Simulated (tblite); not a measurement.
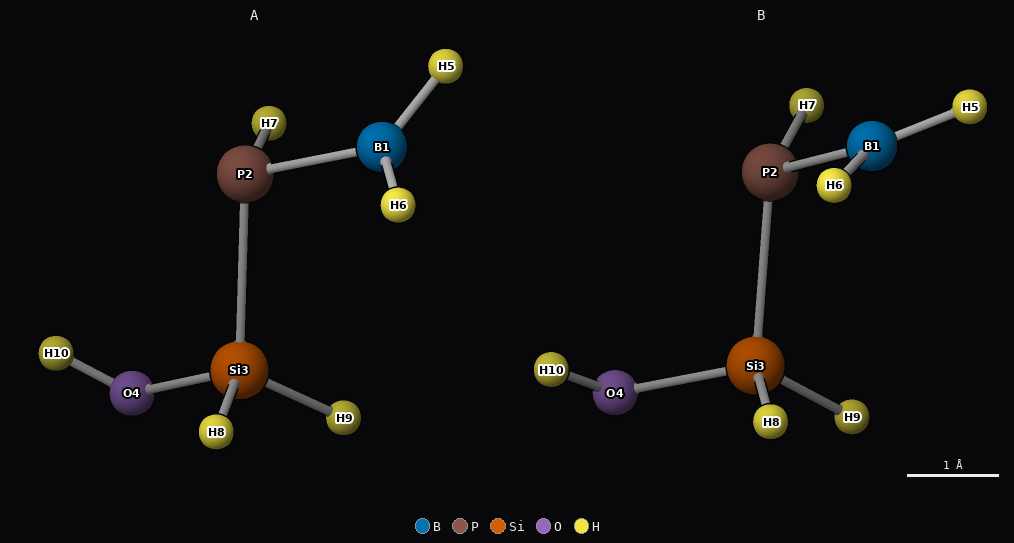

Two geometries of BSiPH6O, drawn at one scale. One is the start of a relaxation, the other its converged end. The picture is a ball-and-stick view, seen from a free direction.

Theory: GFN2-xTB geometry optimisation, gas phase in tblite 0.8.0. 

Question: Which of the two is the end point?

Answer: Structure A is the relaxed one. After 92 geometry steps the energy has fallen by 62.7 kJ/mol. The largest move after the best rigid fit is that of H6, 0.84 Å. Largest moves by element: H 0.84 Å, P 0.46 Å, O 0.33 Å, Si 0.28 Å, B 0.23 Å. Near-neighbour distances that change, for instance: B1–P2 1.913 → 1.821 Å, Si3–O4 1.707 → 1.620 Å, P2–H7 1.446 → 1.379 Å, P2–Si3 2.178 → 2.232 Å. Among the angles between lasting bonds that change: Si3–P2–H7 113.8° → 102.0°, O4–Si3–H9 113.2° → 101.5°, Si3–O4–H10 112.4° → 122.5°. Among other motions, groups turn about Si3–O4 by about 25°.

The GFN2-xTB geometry optimisation behind this (10 atoms in its input) needed 0.38 s (wall time) on one thread of Arm Neoverse V1, with a peak memory of 0.18 GiB. The host was shared, so the time is rough.
